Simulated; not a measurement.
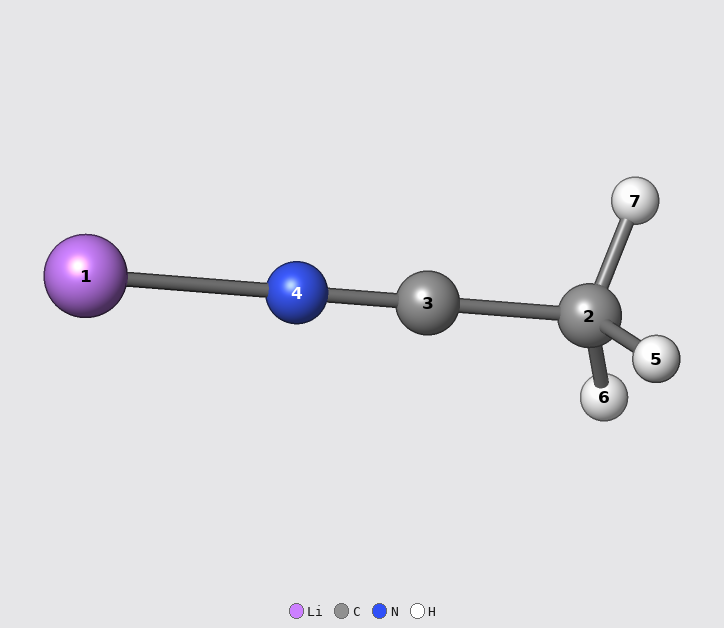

Charge +1, singlet. Computed geometry: PBE-D4/def2-SVP optimisation. No frequency run is at hand to confirm it as a minimum.

Estimate the angles C3–C2–H5, H5–C2–H6, C2–C3–N4, Li1–N4–C3.

| angle | degrees |
| --- | --- |
| C3–C2–H5 | 109.9 |
| H5–C2–H6 | 109.0 |
| C2–C3–N4 | 179.9 |
| Li1–N4–C3 | 179.9 |

The run behind this (7 atoms in its input) took 4.1 s of wall time on 2 threads of Arm Neoverse V2. The host was shared, and the program was a development build.
